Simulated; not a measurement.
Geometry relaxation of ZnO (part 1 of 2)

System: ZnO (12 atoms in the cell).
Method: DFT r2SCAN, scalar-relativistic, plane waves, PAW, no spin polarisation.

The structure was built on a prototype by a generator; it need not be a known phase. It belongs to a series of runs on one base structure; here: stacking ABCBCB.

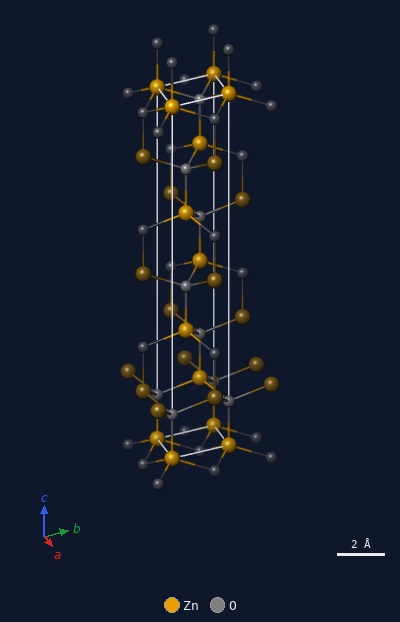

Fig. 1: The structure as given in the input (ball-and-stick view of the cell of the calculation, seen at an oblique angle; neighbours outside the cell are drawn fainter). Near neighbours in the crystal (not all of them lie inside the picture): Zn has 4 O at 1.95 to 1.98 Å; O has 4 Zn at 1.95 to 1.98 Å.

Results in brief:

```json
{"quantity": "outcome", "value": "converged"}
{"quantity": "space group (tolerance 0.01 Å)", "value": "P3m1 (156)"}
{"quantity": "electrons treated", "value": "108"}
{"quantity": "free energy", "value": "−23369.5217 eV"}
{"quantity": "Fermi energy", "value": "7.570 eV"}
{"quantity": "gap on the k-point mesh", "value": "1.19 eV"}
{"quantity": "pressure", "value": "−0.04 GPa"}
{"quantity": "final volume", "value": "141.69 Å³"}
{"quantity": "largest force (length of the vector) at the end", "value": "0.001 eV/Å"}
{"quantity": "final cell", "value": "a = 3.229 Å, b = 3.229 Å, c = 15.687 Å, α = 90.00°, β = 90.00°, γ = 120.00°"}
{"quantity": "hardware", "value": "1 thread of Intel Xeon @ 2.70GHz, 189 GiB of memory available, shared host"}
{"quantity": "wall time", "value": "7 min"}
{"quantity": "peak memory", "value": "0.82 GiB"}
```

Input:
```yaml
crystal:
  lattice:
    - [3.2352036774, 0.0, 0.0]
    - [-1.6176018387, 2.801768571, 0.0]
    - [0.0, 0.0, 15.6342704062]
  atoms:
    - { symbol: Zn, position: [0.0, 0.0, 0.0] }
    - { symbol: O, position: [0.0, 0.0, 0.125] }
    - { symbol: Zn, position: [0.3333333333, 0.6666666667, 0.1666666667] }
    - { symbol: O, position: [0.3333333333, 0.6666666667, 0.2916666667] }
    - { symbol: Zn, position: [0.6666666667, 0.3333333333, 0.3333333333] }
    - { symbol: O, position: [0.6666666667, 0.3333333333, 0.4583333333] }
    - { symbol: Zn, position: [0.3333333333, 0.6666666667, 0.5] }
    - { symbol: O, position: [0.3333333333, 0.6666666667, 0.625] }
    - { symbol: Zn, position: [0.6666666667, 0.3333333333, 0.6666666667] }
    - { symbol: O, position: [0.6666666667, 0.3333333333, 0.7916666667] }
    - { symbol: Zn, position: [0.3333333333, 0.6666666667, 0.8333333333] }
    - { symbol: O, position: [0.3333333333, 0.6666666667, 0.9583333333] }
basis:
  ecutwfc: 500
kpoints:
  mp_grid: { grid: [12, 12, 2] }
hamiltonian:
  xc: r2scan
scf:
  occupations: { method: gaussian, width: 0.02 }
output:
  forces: true
  stress: true
  eigenvalues: true
  populations: true
relax:
  adjacent_minimum: "off"
  f_tol: 0.01
  max_steps: 45
  cell: { stress_tol: 0.05 }
```

Launched with:
```bash
dft run input.yaml --threads 1 --pin off --max-ram 2560MiB --backend cpu --events-out ev --progress --plain --runs-dir out
```

Output:
```
Engine: dft, x86_64-unknown-linux-gnu
Pseudopotentials: kind: paw
Pseudopotential: Zn, paw, valence charge 12, recommended cutoff 500 eV (meta_gga), Zn.paw
Pseudopotential: O, paw, valence charge 6, recommended cutoff 500 eV (meta_gga), O.paw
Functional definition: r2SCAN
  parameter k0 = 0.174
  parameter k1 = 0.065
  parameter a1 = 4.9479
  exchange = r2scan_x(k0 = k0, k1 = k1, a1 = a1)
  correlation = r2scan_c
Crystal: 12 atoms, lattice volume = 141.714 Å³
Basis set: ecut = 500 eV, 3555 PW (Γ), exchange–correlation on 96×96×480 points (64 copies of the dense FFT grid, shifted against one another)
Bands: 66, of which v1, the nominal top of the filled ones, is band 54 counted from 1 (53 counted from 0)
Symmetry: 6 space group operations
Space group: P3m1 (ITA 156), of the structure as read, at distance tolerance 5.2e-5 Å
k-points: 38 of 288 (time reversal used)
Non-local potential: Zn, projectors of the file, l = 0: 2, l = 1: 2, l = 2: 3, l = 3: 1
Non-local potential: O, projectors of the file, l = 0: 2, l = 1: 2, l = 2: 1
PAW form: soft (Blöchl's): semilocal exchange-correlation on the pseudo side does not see the compensation charge
PAW frozen core: Zn, regenerated for the run's functional (the file was generated under x = pbe(κ = 0.804, μ = 0.2195149727645171), c = pbe(β = 0.06672455060314922))
PAW frozen core: O, regenerated for the run's functional (the file was generated under x = pbe(κ = 0.804, μ = 0.2195149727645171), c = pbe(β = 0.06672455060314922))
PAW one-centre angular grid: Zn, 590 points (default); XC on 261 of its mesh's 2673 points in the sphere
PAW one-centre angular grid: O, 302 points (default); XC on 160 Gauss nodes
Initial density: superposition of atomic densities (neutral atoms: chi_scale 0, normalization atom), corrected by the library's trained network
Initial wavefunctions: pseudopotential atomic-orbital guess
Functional: x = r2scan, c = r2scan; τ floored in thin density (d = 2e-4 eV/Å³)
SCF iter   1: F=—  HF=-23369.447315 eV  |F-HF|=—  |Δ(HF+E_count)|=         —  Δρ=2.02e-2  dr2=2.84e-1  dr2_τ=3.02e-1  ethr=1.77e-3  ⟨swp⟩=6.1  Hψ=9265  notcnv=0  defer=9
preconditioner: auto → Resta (q_TF=auto, 2.608 Å⁻¹)  ε∞=6.6  [insulator: Δε(μ)=1.349 eV  Ē_g=13.738 eV  σ=0.020 eV  W_gap=1.00  n_scr=54 (ndim 8)  ℏωp=32.4 eV  f_vac=0.027  D(μ)=0.00/eV (n_scr^D=0)  ε∞_Penn≈6.6]
SCF iter   2: F=—  HF=-23369.521391 eV  |F-HF|=—  |Δ(HF+E_count)|=   7.41e-2  Δρ=4.93e-3  dr2=2.82e-2  dr2_τ=2.04e-3  ethr=2.63e-4  ⟨swp⟩=2.4  Hψ=4985  notcnv=0  defer=237
SCF iter   3: F=—  HF=-23369.513751 eV  |F-HF|=—  |Δ(HF+E_count)|=   7.64e-3  Δρ=4.77e-3  dr2=1.64e-2  dr2_τ=6.31e-4  ethr=2.61e-5  ⟨swp⟩=2.1  Hψ=4316  notcnv=0  defer=237
SCF iter   4: F=—  HF=-23369.510129 eV  |F-HF|=—  |Δ(HF+E_count)|=   3.62e-3  Δρ=5.49e-4  dr2=3.72e-4  dr2_τ=8.25e-5  ethr=1.52e-5  ⟨swp⟩=2.9  Hψ=4246  notcnv=0  defer=237
SCF iter   5: F=—  HF=-23369.510355 eV  |F-HF|=—  |Δ(HF+E_count)|=   2.26e-4  Δρ=3.00e-4  dr2=8.20e-5  dr2_τ=6.17e-6  ethr=3.44e-7  ⟨swp⟩=2.2  Hψ=3675  notcnv=0  defer=237
SCF iter   6: F=—  HF=-23369.510468 eV  |F-HF|=—  |Δ(HF+E_count)|=   1.13e-4  Δρ=5.45e-5  dr2=4.43e-6  dr2_τ=9.12e-8  ethr=7.59e-8  ⟨swp⟩=2.1  Hψ=4017  notcnv=0  defer=237
SCF iter   7: F=—  HF=-23369.510471 eV  |F-HF|=—  |Δ(HF+E_count)|=   2.83e-6  Δρ=4.53e-5  dr2=1.68e-6  dr2_τ=6.34e-8  ethr=4.10e-9  ⟨swp⟩=2.0  Hψ=4156  notcnv=0  defer=237
SCF iter   8: F=—  HF=-23369.510470 eV  |F-HF|=—  |Δ(HF+E_count)|=   1.06e-6  Δρ=1.41e-5  dr2=2.59e-7  dr2_τ=1.09e-8  ethr=1.56e-9  ⟨swp⟩=2.0  Hψ=4095  notcnv=0  defer=237
SCF iter   9: F=—  HF=-23369.510470 eV  |F-HF|=—  |Δ(HF+E_count)|=   5.78e-8  Δρ=1.07e-5  dr2=1.37e-7  dr2_τ=1.55e-8  ethr=9.26e-11  ⟨swp⟩=10.6  Hψ=11938  notcnv=0
SCF iter  10: F=-23369.510470 eV  HF=-23369.510470 eV  |F-HF|=6.70e-9  |Δ(HF+E_count)|=   3.10e-8  Δρ=3.03e-6  dr2=1.05e-8  dr2_τ=1.32e-9  ethr=9.26e-11  ⟨swp⟩=4.0  Hψ=8504  notcnv=0
SCF 1 converged in 10 iterations: F = -23369.510470 eV  dr2 = 1.05e-8
  greatest PAW one-centre occupation: 0.987 electrons in one spin orbital (limit 2), on the Zn atom at site 10 (counted from 0), in its partial waves of l = 2
relax step   1: F+E_penalty+E_count = -23369.51047015 eV  Δ(F+E_penalty+E_count) = +0.000e0 eV  max|allowed force component| = 1.906e-1 eV/Å  Δτ_max = 0.0000 Å  P = -0.018 GPa  Ω = 141.714 Å³  (10 SCF iters, dr2 threshold 1.00e-7 eV, accepted)
Crystal: 12 atoms, lattice volume = 141.686 Å³
Basis set: ecut = 500 eV, 3567 PW (Γ), exchange–correlation on 96×96×480 points (64 copies of the dense FFT grid, shifted against one another)
Initial density: handed on by an earlier stage of this run
Initial wavefunctions: those handed on with the density
iter 1 solved again at ethr=6.49e-8 eV; its pass at ethr=3.10e-3 eV (dr2=7.00e-5 eV) is discarded
SCF iter   1: F=—  HF=-23369.515657 eV  |F-HF|=—  |Δ(HF+E_count)|=         —  Δρ=3.81e-4  dr2=9.18e-5  dr2_τ=7.93e-4  ethr=6.49e-8  ⟨swp⟩=3.3  Hψ=12265  notcnv=0
preconditioner: auto → Resta (q_TF=auto, 2.608 Å⁻¹)  ε∞=6.7  [insulator: Δε(μ)=1.200 eV  Ē_g=13.532 eV  σ=0.020 eV  W_gap=1.00  n_scr=54 (ndim 8)  ℏωp=32.4 eV  f_vac=0.029  D(μ)=0.00/eV (n_scr^D=0)  ε∞_Penn≈6.7]
SCF iter   2: F=—  HF=-23369.516157 eV  |F-HF|=—  |Δ(HF+E_count)|=   5.00e-4  Δρ=2.12e-4  dr2=2.67e-5  dr2_τ=1.21e-6  ethr=6.49e-8  ⟨swp⟩=2.0  Hψ=4560  notcnv=0
SCF iter   3: F=—  HF=-23369.516157 eV  |F-HF|=—  |Δ(HF+E_count)|=   6.08e-7  Δρ=5.33e-5  dr2=3.57e-6  dr2_τ=4.25e-7  ethr=2.47e-8  ⟨swp⟩=2.2  Hψ=4285  notcnv=0
SCF iter   4: F=-23369.516158 eV  HF=-23369.516158 eV  |F-HF|=2.01e-7  |Δ(HF+E_count)|=   5.51e-7  Δρ=2.60e-5  dr2=6.77e-7  dr2_τ=5.89e-8  ethr=1.11e-9  ⟨swp⟩=7.1  Hψ=11370  notcnv=0
SCF 2 converged in 4 iterations: F = -23369.516158 eV  dr2 = 6.77e-7
relax step   2: F+E_penalty+E_count = -23369.51615754 eV  Δ(F+E_penalty+E_count) = -5.687e-3 eV  max|allowed force component| = 1.326e-1 eV/Å  Δτ_max = 0.0018 Å  P = -0.015 GPa  Ω = 141.686 Å³  energy of the carried Pulay correction = +1.785e-5 eV  (4 SCF iters, dr2 threshold 1.20e-6 eV, accepted)
Crystal: 12 atoms, lattice volume = 141.617 Å³
Basis set: ecut = 500 eV, 3579 PW (Γ), exchange–correlation on 96×96×480 points (64 copies of the dense FFT grid, shifted against one another)
iter 1 solved again at ethr=2.42e-7 eV; its pass at ethr=3.10e-3 eV (dr2=2.62e-4 eV) is discarded
SCF iter   1: F=—  HF=-23369.519681 eV  |F-HF|=—  |Δ(HF+E_count)|=         —  Δρ=6.61e-4  dr2=3.08e-4  dr2_τ=2.27e-3  ethr=2.42e-7  ⟨swp⟩=2.8  Hψ=10811  notcnv=0  defer=1
preconditioner: auto → Resta (q_TF=auto, 2.608 Å⁻¹)  ε∞=6.7  [insulator: Δε(μ)=1.194 eV  Ē_g=13.539 eV  σ=0.020 eV  W_gap=1.00  n_scr=54 (ndim 8)  ℏωp=32.4 eV  f_vac=0.029  D(μ)=0.00/eV (n_scr^D=0)  ε∞_Penn≈6.7]
SCF iter   2: F=—  HF=-23369.520432 eV  |F-HF|=—  |Δ(HF+E_count)|=   7.52e-4  Δρ=2.71e-4  dr2=5.38e-5  dr2_τ=4.53e-6  ethr=2.42e-7  ⟨swp⟩=2.0  Hψ=4595  notcnv=0
SCF iter   3: F=—  HF=-23369.520431 eV  |F-HF|=—  |Δ(HF+E_count)|=   1.17e-6  Δρ=5.94e-5  dr2=3.84e-6  dr2_τ=4.88e-7  ethr=4.98e-8  ⟨swp⟩=2.0  Hψ=4321  notcnv=0
SCF iter   4: F=-23369.520433 eV  HF=-23369.520434 eV  |F-HF|=3.40e-7  |Δ(HF+E_count)|=   2.37e-6  Δρ=3.24e-5  dr2=9.10e-7  dr2_τ=8.99e-8  ethr=1.11e-9  ⟨swp⟩=7.4  Hψ=11673  notcnv=0
SCF 3 converged in 4 iterations: F = -23369.520433 eV  dr2 = 9.10e-7
relax step   3: F+E_penalty+E_count = -23369.52043323 eV  Δ(F+E_penalty+E_count) = -4.276e-3 eV  max|allowed force component| = 4.550e-2 eV/Å  Δτ_max = 0.0029 Å  P = +0.036 GPa  Ω = 141.617 Å³  energy of the carried Pulay correction = +6.191e-5 eV  (4 SCF iters, dr2 threshold 1.20e-6 eV, accepted)
Crystal: 12 atoms, lattice volume = 141.607 Å³
iter 1 solved again at ethr=2.89e-6 eV; its pass at ethr=3.10e-3 eV (dr2=3.12e-3 eV) is discarded
SCF iter   1: F=—  HF=-23369.519672 eV  |F-HF|=—  |Δ(HF+E_count)|=         —  Δρ=2.26e-3  dr2=3.13e-3  dr2_τ=1.86e-2  ethr=2.89e-6  ⟨swp⟩=3.0  Hψ=10314  notcnv=0
preconditioner: auto → Resta (q_TF=auto, 2.608 Å⁻¹)  ε∞=6.7  [insulator: Δε(μ)=1.198 eV  Ē_g=13.537 eV  σ=0.020 eV  W_gap=1.00  n_scr=54 (ndim 8)  ℏωp=32.4 eV  f_vac=0.029  D(μ)=0.00/eV (n_scr^D=0)  ε∞_Penn≈6.7]
SCF iter   2: F=—  HF=-23369.521510 eV  |F-HF|=—  |Δ(HF+E_count)|=   1.84e-3  Δρ=1.05e-3  dr2=6.51e-4  dr2_τ=3.02e-5  ethr=2.89e-6  ⟨swp⟩=2.1  Hψ=5019  notcnv=0
SCF iter   3: F=—  HF=-23369.521458 eV  |F-HF|=—  |Δ(HF+E_count)|=   5.23e-5  Δρ=1.64e-4  dr2=2.31e-5  dr2_τ=2.72e-6  ethr=6.03e-7  ⟨swp⟩=2.1  Hψ=4346  notcnv=0  defer=1
SCF iter   4: F=—  HF=-23369.521529 eV  |F-HF|=—  |Δ(HF+E_count)|=   7.10e-5  Δρ=6.71e-5  dr2=4.76e-6  dr2_τ=2.49e-7  ethr=2.14e-8  ⟨swp⟩=2.0  Hψ=4466  notcnv=0  defer=1
SCF iter   5: F=—  HF=-23369.521531 eV  |F-HF|=—  |Δ(HF+E_count)|=   2.27e-6  Δρ=4.73e-5  dr2=2.04e-6  dr2_τ=7.82e-8  ethr=4.41e-9  ⟨swp⟩=2.0  Hψ=4408  notcnv=0  defer=1
SCF iter   6: F=—  HF=-23369.521530 eV  |F-HF|=—  |Δ(HF+E_count)|=   1.21e-6  Δρ=1.09e-5  dr2=1.68e-7  dr2_τ=5.82e-9  ethr=1.88e-9  ⟨swp⟩=2.0  Hψ=4326  notcnv=0  defer=1
SCF iter   7: F=-23369.521530 eV  HF=-23369.521530 eV  |F-HF|=5.05e-8  |Δ(HF+E_count)|=   7.75e-8  Δρ=8.22e-6  dr2=7.33e-8  dr2_τ=1.09e-8  ethr=1.20e-10  ⟨swp⟩=5.7  Hψ=9912  notcnv=0
SCF 4 converged in 7 iterations: F = -23369.521530 eV  dr2 = 7.33e-8
relax step   4: F+E_penalty+E_count = -23369.52152967 eV  Δ(F+E_penalty+E_count) = -1.096e-3 eV  max|allowed force component| = 1.564e-2 eV/Å  Δτ_max = 0.0085 Å  P = +0.048 GPa  Ω = 141.607 Å³  energy of the carried Pulay correction = +6.823e-5 eV  (7 SCF iters, dr2 threshold 1.29e-7 eV, accepted)
Crystal: 12 atoms, lattice volume = 141.689 Å³
iter 1 solved again at ethr=2.33e-7 eV; its pass at ethr=3.10e-3 eV (dr2=2.52e-4 eV) is discarded
SCF iter   1: F=—  HF=-23369.521447 eV  |F-HF|=—  |Δ(HF+E_count)|=         —  Δρ=6.38e-4  dr2=2.50e-4  dr2_τ=1.47e-3  ethr=2.33e-7  ⟨swp⟩=2.6  Hψ=10138  notcnv=0
preconditioner: auto → Resta (q_TF=auto, 2.608 Å⁻¹)  ε∞=6.7  [insulator: Δε(μ)=1.194 eV  Ē_g=13.534 eV  σ=0.020 eV  W_gap=1.00  n_scr=54 (ndim 8)  ℏωp=32.4 eV  f_vac=0.029  D(μ)=0.00/eV (n_scr^D=0)  ε∞_Penn≈6.7]
SCF iter   2: F=—  HF=-23369.521666 eV  |F-HF|=—  |Δ(HF+E_count)|=   2.18e-4  Δρ=2.99e-4  dr2=5.34e-5  dr2_τ=2.28e-6  ethr=2.32e-7  ⟨swp⟩=2.0  Hψ=4527  notcnv=0
SCF iter   3: F=—  HF=-23369.521661 eV  |F-HF|=—  |Δ(HF+E_count)|=   4.22e-6  Δρ=5.99e-5  dr2=3.32e-6  dr2_τ=3.90e-7  ethr=4.94e-8  ⟨swp⟩=2.0  Hψ=4263  notcnv=0
SCF iter   4: F=—  HF=-23369.521698 eV  |F-HF|=—  |Δ(HF+E_count)|=   3.64e-5  Δρ=3.08e-5  dr2=8.51e-7  dr2_τ=7.61e-8  ethr=3.08e-9  ⟨swp⟩=2.0  Hψ=4389  notcnv=0
SCF iter   5: F=—  HF=-23369.521698 eV  |F-HF|=—  |Δ(HF+E_count)|=   2.53e-7  Δρ=1.10e-5  dr2=1.78e-7  dr2_τ=5.11e-9  ethr=7.88e-10  ⟨swp⟩=2.0  Hψ=4332  notcnv=0
SCF iter   6: F=—  HF=-23369.521698 eV  |F-HF|=—  |Δ(HF+E_count)|=   4.52e-8  Δρ=5.69e-6  dr2=3.90e-8  dr2_τ=3.60e-9  ethr=1.64e-10  ⟨swp⟩=2.0  Hψ=4443  notcnv=0
SCF iter   7: F=-23369.521698 eV  HF=-23369.521698 eV  |F-HF|=6.44e-10  |Δ(HF+E_count)|=   3.10e-9  Δρ=1.84e-6  dr2=4.73e-9  dr2_τ=2.56e-10  ethr=2.66e-11  ⟨swp⟩=4.3  Hψ=8939  notcnv=0
SCF 5 converged in 7 iterations: F = -23369.521698 eV  dr2 = 4.73e-9
relax step   5: F+E_penalty+E_count = -23369.52169818 eV  Δ(F+E_penalty+E_count) = -1.685e-4 eV  max|allowed force component| = 1.102e-3 eV/Å  Δτ_max = 0.0024 Å  P = -0.037 GPa  Ω = 141.689 Å³  energy of the carried Pulay correction = +1.599e-5 eV  (7 SCF iters, dr2 threshold 2.87e-8 eV, accepted)
Initial wavefunctions: pseudopotential atomic-orbital guess (no wavefunctions were taken with the density)
iter 1 solved again at ethr=1.04e-7 eV; its pass at ethr=3.10e-3 eV (dr2=1.12e-4 eV) is discarded
SCF iter   1: F=—  HF=-23369.521667 eV  |F-HF|=—  |Δ(HF+E_count)|=         —  Δρ=1.28e-5  dr2=2.38e-8  dr2_τ=7.39e-8  ethr=1.04e-7  ⟨swp⟩=3.3  Hψ=16578  notcnv=0  defer=2
eigensolver tolerance schedule: the retry pair's looser diagonalisation over-reported the residual by 4707.56 of it (diagonalisation noise at 0.19 of the residual, at the tolerance the schedule requests for it); recorded, not acted on — ethr = c·dr2/N_el stays at c = 1.0e-1
preconditioner: auto → Resta (q_TF=auto, 2.608 Å⁻¹)  ε∞=6.7  [insulator: Δε(μ)=1.195 eV  Ē_g=13.535 eV  σ=0.020 eV  W_gap=1.00  n_scr=54 (ndim 8)  ℏωp=32.4 eV  f_vac=0.029  D(μ)=0.00/eV (n_scr^D=0)  ε∞_Penn≈6.7]
SCF iter   2: F=—  HF=-23369.521703 eV  |F-HF|=—  |Δ(HF+E_count)|=   3.54e-5  Δρ=6.65e-6  dr2=6.96e-9  dr2_τ=8.83e-9  ethr=2.20e-11  ⟨swp⟩=2.5  Hψ=4670  notcnv=0  defer=1
SCF iter   3: F=—  HF=-23369.521703 eV  |F-HF|=—  |Δ(HF+E_count)|=   1.41e-8  Δρ=6.14e-7  dr2=3.98e-10  dr2_τ=7.36e-11  ethr=6.44e-12  ⟨swp⟩=2.0  Hψ=4553  notcnv=0  defer=1
SCF iter   4: F=-23369.521703 eV  HF=-23369.521703 eV  |F-HF|=0.00e0  |Δ(HF+E_count)|=  5.46e-11  Δρ=2.56e-7  dr2=8.08e-11  dr2_τ=6.42e-12  ethr=1.00e-12  ⟨swp⟩=5.0  Hψ=9294  notcnv=0
SCF 6 converged in 4 iterations: F = -23369.521703 eV  dr2 = 8.08e-11
relax step   6: F+E_penalty+E_count = -23369.52170252 eV  Δ(F+E_penalty+E_count) = -4.336e-6 eV  max|allowed force component| = 1.115e-3 eV/Å  Δτ_max = 0.0000 Å  P = -0.037 GPa  Ω = 141.689 Å³  stress off target by 3.98e-2 GPa  SCF on the basis re-selected at this cell (its energy is not comparable with the rows above)  (4 SCF iters)
```

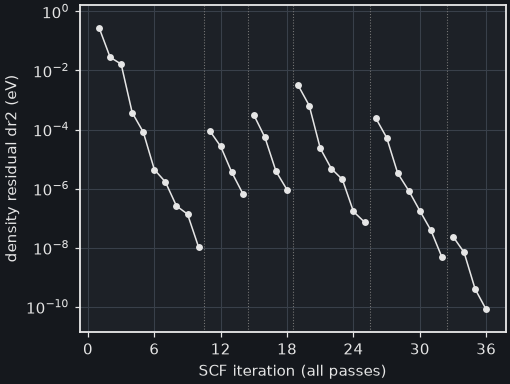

Fig. 2: Convergence of the self-consistent field: density residual dr2 against the SCF iteration. The dotted lines part the SCF passes of the relaxation: geometry steps, rejected trials and re-solves on a re-selected basis. The 6 passes take 4 to 10 iterations each, 36 in all.

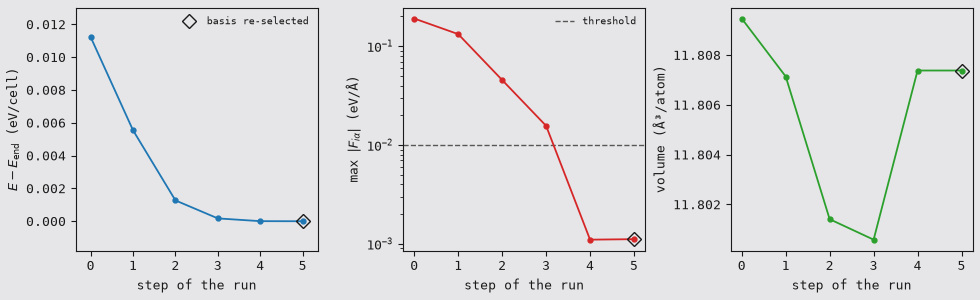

Fig. 3: Progress of the relaxation, step by step (the first geometry is step 0 here and step 1 in the log). The atom that moves furthest relative to the cell is O4 (0.010 Å). Largest moves by element: O 0.010 Å, Zn 0.010 Å. Among the contacts that change: Zn11–O12 1.954 → 1.979 Å, Zn1–O2 1.954 → 1.974 Å, O10–Zn11 1.978 → 1.971 Å. The space group stays P3m1 (No. 156). After 4 geometry steps the energy has fallen by 11.2 meV per cell of the calculation. The largest force component goes from 0.19 to 0.0011 eV/Å. The pressure goes from −0.02 to −0.04 GPa. A last SCF at the same geometry on a re-selected plane-wave basis shifts the energy by next to nothing (0.0 meV per cell of the calculation). (Atoms are counted from 1 in the order of the input.)
